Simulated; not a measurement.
# Preparing AlN (P6_3mc) as a host crystal, part 2 of 2

Aim: the runs on the perfect crystal AlN (P6_3mc) that a defect calculation needs first.

Plane-wave PAW DFT, LDA; relaxation of the defect-free supercell from its symmetric sites (the session's first sound run).

So far: Starting point; Defect free supercell relaxed from its symmetric sites.

### Step 3. Defect free supercell relaxed from displaced atoms

This step: plane-wave PAW DFT, LDA; relaxation of the defect-free supercell from random displacements, a test of the host's stability.

pristine.rattled/input.yaml, as its differences from pristine.symmetric/input.yaml of step 2:

```diff
@@ -148,6 +148,6 @@
   f_tol: 0.01
-  max_steps: 60
-  escape_saddle: false
+  max_steps: 120
+  random_displacement: { amplitude: 0.08, seed: 57 }
 checkpoint:
-  write: "../pristine.symmetric.run"
+  write: "../pristine.rattled.run"
   compress: false
```

Launch:

```console
$ dft run input.yaml --threads 4 --pin off --max-ram 7536MiB --backend cpu --events-out ev --progress --plain --runs-dir out
```

Numbers of over 12 decimals in the logs are rounded to 6 here.

The program printed:

```text
[...]
Crystal: 128 atoms, lattice volume = 1306.973 Å³
Basis set: ecut = 420 eV, 25531 PW (Γ), exchange–correlation on 200×200×160 points (8 copies of the dense FFT grid, shifted against one another)
Bands: 384, of which v1, the nominal top of the filled ones, is band 256 counted from 1 (255 counted from 0)
Symmetry: 1 space group operations
k-points: 1
[...]
SCF iter   1: F=—  HF=-56940.394157 eV  |F-HF|=—  |Δ(HF+E_count)|=         —  Δρ=8.49e-3  dr2=1.09e0  ethr=1.77e-3  ⟨swp⟩=6.0  Hψ=1756  notcnv=0  defer=55
[...]
SCF iter   6: F=-56940.024817 eV  HF=-56940.024818 eV  |F-HF|=9.28e-7  |Δ(HF+E_count)|=   2.43e-5  Δρ=1.41e-5  dr2=1.85e-6  ethr=4.88e-10  ⟨swp⟩=3.0  Hψ=1163  notcnv=0
SCF 1 converged in 6 iterations: F = -56940.024817 eV  dr2 = 1.85e-6
[...]
relax step   1: F+E_penalty+E_count = -56940.02481704 eV  Δ(F+E_penalty+E_count) = +0.000e0 eV  max|allowed force component| = 3.966e0 eV/Å  Δτ_max = 0.0000 Å  (6 SCF iters, dr2 threshold 2.50e-6 eV, accepted)
[... the SCF cycles and remarks between the steps are left out from here to the last step ...]
relax step   2: F+E_penalty+E_count = -56946.92851218 eV  Δ(F+E_penalty+E_count) = -6.904e0 eV  max|allowed force component| = 2.086e0 eV/Å  Δτ_max = 0.0877 Å  (6 SCF iters, dr2 threshold 1.00e-4 eV, accepted)
relax step   3: F+E_penalty+E_count = -56949.82120580 eV  Δ(F+E_penalty+E_count) = -2.893e0 eV  max|allowed force component| = 2.433e-2 eV/Å  Δτ_max = 0.0683 Å  (6 SCF iters, dr2 threshold 1.00e-4 eV, accepted)
relax step   4: F+E_penalty+E_count = -56949.82121467 eV  Δ(F+E_penalty+E_count) = -8.864e-6 eV  max|allowed force component| = 2.422e-2 eV/Å  Δτ_max = 0.0000 Å  (4 SCF iters, accepted)
relax step   5: F+E_penalty+E_count = -56949.80583352 eV  Δ(F+E_penalty+E_count) = +1.538e-2 eV  max|allowed force component| = 9.655e-2 eV/Å  Δτ_max = 0.0138 Å  (7 SCF iters, rejected (line search))
SCF iter   1: F=—  HF=-56949.828150 eV  |F-HF|=—  |Δ(HF+E_count)|=         —  Δρ=1.05e-3  dr2=1.67e-2  ethr=3.21e-5  ⟨swp⟩=3.0  Hψ=719  notcnv=0  defer=121
[...]
SCF iter   7: F=-56949.822338 eV  HF=-56949.822338 eV  |F-HF|=2.40e-9  |Δ(HF+E_count)|=   3.30e-8  Δρ=5.76e-7  dr2=4.95e-9  ethr=1.95e-11  ⟨swp⟩=3.0  Hψ=900  notcnv=0
SCF 6 converged in 7 iterations: F = -56949.822338 eV  dr2 = 4.95e-9
relax step   6: F+E_penalty+E_count = -56949.82233772 eV  Δ(F+E_penalty+E_count) = -1.123e-3 eV  max|allowed force component| = 1.901e-3 eV/Å  Δτ_max = 0.0029 Å  (7 SCF iters, accepted)
SCF converged after 7 iterations
Free energy (F): -56949.822338 eV
[...]
Internal energy: -56949.822338 eV  (E = F + TS)
E sigma→0 (E₀):  -56949.822338 eV
Fermi energy:    9.321204 eV
[...]
--- Forces (eV/Å), atoms counted from 1 ---
  atom   1  Al     0.00053989    -0.00107038    -0.00075276
  atom   2  Al    -0.00081883    -0.00018146    -0.00004101
  atom   3  Al     0.00012107     0.00108658    -0.00031021
  atom   4  Al    -0.00043992     0.00036933    -0.00031527
  atom   5  Al     0.00112694     0.00109967     0.00041615
  atom   6  Al     0.00044268    -0.00035279    -0.00092176
  atom   7  Al     0.00071561     0.00099933    -0.00023213
  atom   8  Al     0.00098388     0.00058248    -0.00067566
  atom   9  N     -0.00005399     0.00045523     0.00055879
  atom  10  N     -0.00071692     0.00008618    -0.00051098
  atom  11  N      0.00019008     0.00043998     0.00000833
  atom  12  N      0.00014461     0.00054539     0.00070304
  atom  13  N     -0.00017145    -0.00035577    -0.00028775
  atom  14  N      0.00039279     0.00088899     0.00018467
  atom  15  N     -0.00048076    -0.00082993     0.00023612
  atom  16  N     -0.00048635    -0.00037037     0.00054710
  atom  17  Al     0.00085838    -0.00024411    -0.00059089
  atom  18  Al    -0.00067879     0.00004030     0.00041772
  atom  19  Al     0.00045722     0.00088142    -0.00096309
  atom  20  Al    -0.00069915     0.00035087     0.00110669
  atom  21  Al     0.00172671     0.00059545    -0.00133044
  atom  22  Al    -0.00023930    -0.00005783     0.00117349
  atom  23  Al     0.00071252     0.00008490    -0.00166975
  atom  24  Al     0.00021250     0.00073067     0.00039253
  atom  25  N     -0.00033764    -0.00029186    -0.00094199
  atom  26  N     -0.00011826     0.00006429    -0.00075775
  atom  27  N     -0.00043884     0.00000091     0.00086844
  atom  28  N     -0.00001019    -0.00039832    -0.00048603
  atom  29  N     -0.00028423    -0.00020683     0.00053698
  atom  30  N      0.00068877     0.00053946    -0.00163281
  atom  31  N     -0.00063519    -0.00082652     0.00007376
  atom  32  N      0.00043288    -0.00075931    -0.00041733
  atom  33  Al    -0.00040640    -0.00005251    -0.00053264
  atom  34  Al     0.00077464    -0.00071409    -0.00049252
  atom  35  Al    -0.00047037    -0.00081130    -0.00112463
  atom  36  Al     0.00024467     0.00038654    -0.00109973
  atom  37  Al     0.00028474    -0.00119024     0.00024589
  atom  38  Al     0.00047185    -0.00024858     0.00132023
  atom  39  Al    -0.00013571     0.00018374    -0.00029030
  atom  40  Al    -0.00032508    -0.00031005    -0.00149058
  atom  41  N     -0.00031955     0.00074637    -0.00116708
  atom  42  N     -0.00024465     0.00102651    -0.00099669
  atom  43  N     -0.00080507     0.00052116     0.00033652
  atom  44  N     -0.00065651     0.00014062    -0.00020593
  atom  45  N     -0.00045553     0.00056654    -0.00029302
  atom  46  N     -0.00027711    -0.00069605    -0.00029771
  atom  47  N      0.00071003     0.00039065     0.00036350
  atom  48  N      0.00015723     0.00004005     0.00056985
  atom  49  Al    -0.00027523    -0.00003482     0.00033871
  atom  50  Al     0.00020547    -0.00080953     0.00179931
  atom  51  Al    -0.00053065     0.00032081     0.00013269
  atom  52  Al     0.00015063    -0.00026390    -0.00111531
  atom  53  Al    -0.00000073    -0.00047878     0.00163364
  atom  54  Al     0.00130177    -0.00047933     0.00014624
  atom  55  Al     0.00043901     0.00031904    -0.00040056
  atom  56  Al    -0.00108772    -0.00002740    -0.00006366
  atom  57  N     -0.00040936     0.00106176    -0.00095381
  atom  58  N     -0.00044032     0.00179879     0.00125869
  atom  59  N     -0.00101078     0.00026594    -0.00086898
  atom  60  N     -0.00132016     0.00050343     0.00078193
  atom  61  N      0.00026626    -0.00012504    -0.00182244
  atom  62  N     -0.00118765    -0.00043170     0.00060303
  atom  63  N      0.00050869     0.00057049     0.00004565
  atom  64  N      0.00023191    -0.00030309    -0.00078063
  atom  65  Al     0.00012534     0.00070943    -0.00099374
  atom  66  Al    -0.00002144     0.00043868    -0.00013776
  atom  67  Al    -0.00004672    -0.00023849     0.00052494
  atom  68  Al     0.00009221     0.00064448    -0.00017316
  atom  69  Al    -0.00099775     0.00014844    -0.00097340
  atom  70  Al    -0.00067995    -0.00029770    -0.00017679
  atom  71  Al     0.00026109    -0.00014764    -0.00006605
  atom  72  Al    -0.00032490    -0.00065218     0.00046753
  atom  73  N     -0.00080732    -0.00066032     0.00043848
  atom  74  N     -0.00008295     0.00101901     0.00043751
  atom  75  N     -0.00034994    -0.00058389     0.00046136
  atom  76  N      0.00002853     0.00070574     0.00047192
  atom  77  N      0.00107868    -0.00059284     0.00003308
  atom  78  N      0.00065614    -0.00080603     0.00005054
  atom  79  N      0.00040109     0.00035090     0.00067744
  atom  80  N      0.00071988    -0.00021738    -0.00026632
  atom  81  Al    -0.00026224     0.00087632    -0.00125650
  atom  82  Al    -0.00097082     0.00021884    -0.00088362
  atom  83  Al     0.00004681    -0.00111088    -0.00049284
  atom  84  Al     0.00006833     0.00051219     0.00157641
  atom  85  Al    -0.00024238    -0.00019372    -0.00172983
  atom  86  Al    -0.00069088     0.00034520     0.00075778
  atom  87  Al     0.00047445    -0.00008864     0.00099134
  atom  88  Al    -0.00081538    -0.00067915    -0.00027327
  atom  89  N      0.00023187    -0.00039145     0.00028357
  atom  90  N      0.00040438     0.00037078    -0.00058538
  atom  91  N     -0.00032740    -0.00054815     0.00147040
  atom  92  N     -0.00009105    -0.00037013    -0.00024304
  atom  93  N      0.00068877    -0.00005816     0.00140821
  atom  94  N      0.00047856    -0.00094310    -0.00080050
  atom  95  N      0.00089448     0.00009453    -0.00006164
  atom  96  N      0.00090372    -0.00005763    -0.00011654
  atom  97  Al    -0.00038581    -0.00044080     0.00039262
  atom  98  Al    -0.00049810    -0.00060553     0.00014083
  atom  99  Al     0.00026146    -0.00062237     0.00064340
  atom 100  Al    -0.00039025    -0.00076761     0.00148609
  atom 101  Al    -0.00011934     0.00010462    -0.00002146
  atom 102  Al    -0.00011928     0.00025848    -0.00085301
  atom 103  Al     0.00007174    -0.00022009     0.00017635
  atom 104  Al     0.00028145     0.00017405     0.00089357
  atom 105  N     -0.00035755     0.00035010     0.00069539
  atom 106  N     -0.00057472    -0.00038171     0.00104845
  atom 107  N     -0.00012517     0.00128502    -0.00021919
  atom 108  N     -0.00073070    -0.00021633     0.00032548
  atom 109  N      0.00100683    -0.00056576     0.00089934
  atom 110  N      0.00094904     0.00004787     0.00129461
  atom 111  N      0.00043274    -0.00110399    -0.00086883
  atom 112  N      0.00021320    -0.00071565    -0.00023410
  atom 113  Al    -0.00053808    -0.00065756    -0.00021444
  atom 114  Al     0.00032542    -0.00094476    -0.00049639
  atom 115  Al    -0.00015364     0.00069707     0.00118580
  atom 116  Al     0.00040275    -0.00122735    -0.00024512
  atom 117  Al     0.00087788     0.00071103     0.00088170
  atom 118  Al    -0.00055968    -0.00079670    -0.00153581
  atom 119  Al    -0.00010757    -0.00003934     0.00014743
  atom 120  Al    -0.00002075     0.00009706    -0.00088901
  atom 121  N     -0.00027827     0.00079683     0.00072905
  atom 122  N     -0.00068121    -0.00006592     0.00059543
  atom 123  N     -0.00011064     0.00123054    -0.00040991
  atom 124  N     -0.00003075     0.00063670     0.00042350
  atom 125  N     -0.00000635    -0.00091165     0.00034716
  atom 126  N      0.00032859     0.00067700     0.00190096
  atom 127  N      0.00075340    -0.00009016     0.00037494
  atom 128  N      0.00051736    -0.00025062     0.00063129
  max |Σ_I F_I| component: 1.21e-5 eV/Å
--- Relaxed structure (6 steps of the walk, 5 accepted, 0 SCFs on fresh bases) ---
  F+E_penalty+E_count = -56949.82233772 eV   max|allowed force component| = 1.901e-3 eV/Å
  atoms:
    - { symbol: Al, position: [0.207328, 0.040752, -0.000693] }
    - { symbol: Al, position: [0.207329, 0.290760, 0.249325] }
    - { symbol: Al, position: [0.457320, 0.040749, 0.249292] }
    - { symbol: Al, position: [0.457328, 0.290758, -0.000691] }
    - { symbol: Al, position: [0.165760, 0.082298, 0.249294] }
    - { symbol: Al, position: [0.165783, 0.332319, -0.000674] }
    - { symbol: Al, position: [0.415763, 0.082304, -0.000708] }
    - { symbol: Al, position: [0.415767, 0.332308, 0.249300] }
    - { symbol: N, position: [0.011170, 0.177998, -0.000683] }
    - { symbol: N, position: [0.011174, 0.427999, 0.249314] }
    - { symbol: N, position: [0.261161, 0.177989, 0.249298] }
    - { symbol: N, position: [0.261179, 0.428005, -0.000673] }
    - { symbol: N, position: [0.053018, 0.136159, 0.249322] }
    - { symbol: N, position: [0.053012, 0.386151, -0.000697] }
    - { symbol: N, position: [0.303014, 0.136154, -0.000689] }
    - { symbol: N, position: [0.303017, 0.386159, 0.249326] }
    - { symbol: Al, position: [0.207331, 0.040753, 0.499306] }
    - { symbol: Al, position: [0.207336, 0.290764, 0.749331] }
    - { symbol: Al, position: [0.457320, 0.040750, 0.749296] }
    - { symbol: Al, position: [0.457316, 0.290747, 0.499300] }
    - { symbol: Al, position: [0.165775, 0.082308, 0.749301] }
    - { symbol: Al, position: [0.165774, 0.332312, 0.499326] }
    - { symbol: Al, position: [0.415778, 0.082315, 0.499305] }
    - { symbol: Al, position: [0.415771, 0.332311, 0.749309] }
    - { symbol: N, position: [0.011183, 0.178008, 0.499330] }
    - { symbol: N, position: [0.011181, 0.428007, 0.749317] }
    - { symbol: N, position: [0.261171, 0.177997, 0.749308] }
    - { symbol: N, position: [0.261179, 0.428003, 0.499329] }
    - { symbol: N, position: [0.053025, 0.136161, 0.749328] }
    - { symbol: N, position: [0.053014, 0.386153, 0.499305] }
    - { symbol: N, position: [0.303020, 0.136159, 0.499315] }
    - { symbol: N, position: [0.303027, 0.386164, 0.749333] }
    - { symbol: Al, position: [0.207337, 0.540765, -0.000672] }
    - { symbol: Al, position: [0.207334, 0.790754, 0.249318] }
    - { symbol: Al, position: [0.457344, 0.540772, 0.249336] }
    - { symbol: Al, position: [0.457331, 0.790758, -0.000686] }
    - { symbol: Al, position: [0.165775, 0.582309, 0.249322] }
    - { symbol: Al, position: [0.165763, 0.832302, -0.000688] }
    - { symbol: Al, position: [0.415780, 0.582320, -0.000671] }
    - { symbol: Al, position: [0.415780, 0.832321, 0.249319] }
    - { symbol: N, position: [0.011175, 0.678000, -0.000694] }
    - { symbol: N, position: [0.011170, 0.927999, 0.249310] }
    - { symbol: N, position: [0.261171, 0.677999, 0.249321] }
    - { symbol: N, position: [0.261164, 0.927995, -0.000688] }
    - { symbol: N, position: [0.053008, 0.636149, 0.249301] }
    - { symbol: N, position: [0.053008, 0.886149, -0.000690] }
    - { symbol: N, position: [0.303017, 0.636156, -0.000681] }
    - { symbol: N, position: [0.303015, 0.886153, 0.249314] }
    - { symbol: Al, position: [0.207329, 0.540755, 0.499322] }
    - { symbol: Al, position: [0.207321, 0.790746, 0.749316] }
    - { symbol: Al, position: [0.457332, 0.540762, 0.749327] }
    - { symbol: Al, position: [0.457333, 0.790760, 0.499321] }
    - { symbol: Al, position: [0.165769, 0.582305, 0.749317] }
    - { symbol: Al, position: [0.165765, 0.832300, 0.499305] }
    - { symbol: Al, position: [0.415775, 0.582314, 0.499322] }
    - { symbol: Al, position: [0.415768, 0.832314, 0.749318] }
    - { symbol: N, position: [0.011166, 0.677995, 0.499300] }
    - { symbol: N, position: [0.011159, 0.927989, 0.749301] }
    - { symbol: N, position: [0.261173, 0.678001, 0.749322] }
    - { symbol: N, position: [0.261160, 0.927993, 0.499306] }
    - { symbol: N, position: [0.053015, 0.636155, 0.749303] }
    - { symbol: N, position: [0.053014, 0.886156, 0.499319] }
    - { symbol: N, position: [0.303012, 0.636153, 0.499316] }
    - { symbol: N, position: [0.303008, 0.886149, 0.749309] }
    - { symbol: Al, position: [0.707324, 0.040756, -0.000699] }
    - { symbol: Al, position: [0.707324, 0.290753, 0.249302] }
    - { symbol: Al, position: [0.957332, 0.040760, 0.249325] }
    - { symbol: Al, position: [0.957326, 0.290753, -0.000694] }
    - { symbol: Al, position: [0.665773, 0.082317, 0.249308] }
    - { symbol: Al, position: [0.665769, 0.332310, -0.000693] }
    - { symbol: Al, position: [0.915773, 0.082312, -0.000682] }
    - { symbol: Al, position: [0.915773, 0.332310, 0.249313] }
    - { symbol: N, position: [0.511169, 0.177999, -0.000690] }
    - { symbol: N, position: [0.511165, 0.427995, 0.249303] }
    - { symbol: N, position: [0.761174, 0.178000, 0.249312] }
    - { symbol: N, position: [0.761166, 0.427992, -0.000699] }
    - { symbol: N, position: [0.553010, 0.136147, 0.249296] }
    - { symbol: N, position: [0.553019, 0.386157, -0.000685] }
    - { symbol: N, position: [0.803008, 0.136151, -0.000699] }
    - { symbol: N, position: [0.803015, 0.386151, 0.249305] }
    - { symbol: Al, position: [0.707334, 0.040768, 0.499311] }
    - { symbol: Al, position: [0.707333, 0.290764, 0.749311] }
    - { symbol: Al, position: [0.957342, 0.040765, 0.749331] }
    - { symbol: Al, position: [0.957324, 0.290749, 0.499308] }
    - { symbol: Al, position: [0.665774, 0.082318, 0.749308] }
    - { symbol: Al, position: [0.665761, 0.332305, 0.499298] }
    - { symbol: Al, position: [0.915778, 0.082314, 0.499324] }
    - { symbol: Al, position: [0.915783, 0.332323, 0.749321] }
    - { symbol: N, position: [0.511175, 0.177998, 0.499306] }
    - { symbol: N, position: [0.511174, 0.427998, 0.749308] }
    - { symbol: N, position: [0.761171, 0.178001, 0.749313] }
    - { symbol: N, position: [0.761168, 0.427994, 0.499305] }
    - { symbol: N, position: [0.553007, 0.136147, 0.749300] }
    - { symbol: N, position: [0.553011, 0.386149, 0.499303] }
    - { symbol: N, position: [0.803021, 0.136161, 0.499309] }
    - { symbol: N, position: [0.803017, 0.386153, 0.749302] }
    - { symbol: Al, position: [0.707332, 0.540756, -0.000685] }
    - { symbol: Al, position: [0.707335, 0.790765, 0.249327] }
    - { symbol: Al, position: [0.957325, 0.540748, 0.249306] }
    - { symbol: Al, position: [0.957319, 0.790748, -0.000688] }
    - { symbol: Al, position: [0.665773, 0.582314, 0.249313] }
    - { symbol: Al, position: [0.665778, 0.832320, -0.000679] }
    - { symbol: Al, position: [0.915776, 0.582311, -0.000691] }
    - { symbol: Al, position: [0.915771, 0.832308, 0.249313] }
    - { symbol: N, position: [0.511175, 0.678004, -0.000674] }
    - { symbol: N, position: [0.511174, 0.928003, 0.249319] }
    - { symbol: N, position: [0.761168, 0.677998, 0.249305] }
    - { symbol: N, position: [0.761176, 0.928008, -0.000675] }
    - { symbol: N, position: [0.553027, 0.636165, 0.249333] }
    - { symbol: N, position: [0.553013, 0.886152, -0.000688] }
    - { symbol: N, position: [0.803025, 0.636157, -0.000684] }
    - { symbol: N, position: [0.803022, 0.886161, 0.249323] }
    - { symbol: Al, position: [0.707327, 0.540754, 0.499311] }
    - { symbol: Al, position: [0.707335, 0.790759, 0.749325] }
    - { symbol: Al, position: [0.957320, 0.540749, 0.749299] }
    - { symbol: Al, position: [0.957331, 0.790755, 0.499316] }
    - { symbol: Al, position: [0.665761, 0.582299, 0.749300] }
    - { symbol: Al, position: [0.665787, 0.832332, 0.499334] }
    - { symbol: Al, position: [0.915768, 0.582308, 0.499303] }
    - { symbol: Al, position: [0.915770, 0.832309, 0.749309] }
    - { symbol: N, position: [0.511172, 0.678001, 0.499323] }
    - { symbol: N, position: [0.511166, 0.927999, 0.749315] }
    - { symbol: N, position: [0.761161, 0.677990, 0.749299] }
    - { symbol: N, position: [0.761178, 0.928012, 0.499325] }
    - { symbol: N, position: [0.553022, 0.636162, 0.749331] }
    - { symbol: N, position: [0.553009, 0.886151, 0.499310] }
    - { symbol: N, position: [0.803012, 0.636149, 0.499306] }
    - { symbol: N, position: [0.803016, 0.886155, 0.749319] }
```

The job ended after 19 s (4 threads of AMD EPYC 9R45, shared host; peak memory 1.7 GiB; 71 s of CPU time).

Relaxation path:

| step | energy less that of the first step (eV) | largest force component (eV/Å) |
| --- | --- | --- |
| 1 | 0.0000 | 3.9661 |
| 2 | -6.9037 | 2.0859 |
| 3 | -9.7964 | 0.0243 |
| 4 | -9.7964 | 0.0242 |
| 5 | -9.7810 | 0.0965 |
| 6 | -9.7975 | 0.0019 |

Relaxation step 5 was tried and not accepted.

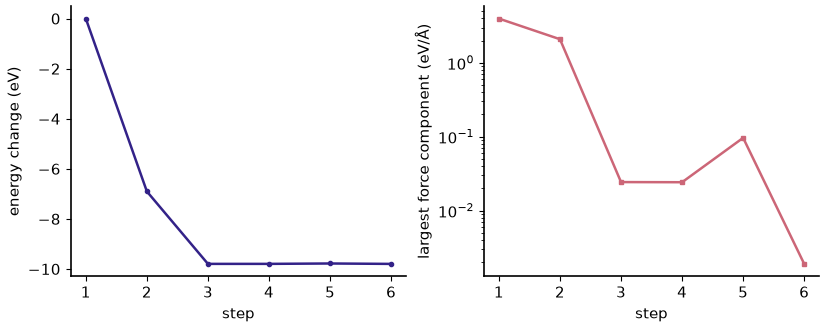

Energy and largest force along the relaxation.

The relaxation ends 77 meV an atom lower than the displaced start, with a largest force component of 0.0019 eV/Å.

### Step 4. What came out

```
supercell relaxed in its symmetry less the displaced and relaxed one : 0.000 eV
```

In words: The energy fell by 9.798 eV from the randomly displaced start; the atoms end within 0.005 Å of the sites as typed, once the mean shift is taken out. The displaced cell ends within 0.01 eV of the symmetric one relaxed in its symmetry, so no lower structure shows in this supercell. All at zero temperature.

[Logs are printed without paths, hosts, clocks, repeated set-up lines and the standing remarks that a program may print on its own settings, such as how far it seeks lower states.]

[Hosts, paths, dates, database ids (printed as entryN), source tags and the programs' standing remarks are cut or masked in the printed files.]

[Runs of the host that timed out are not shown.]

[For some hosts the program warned that the k-mesh of the response run may be too coarse for force constants and the static dielectric constant; such warnings are not always shown.]
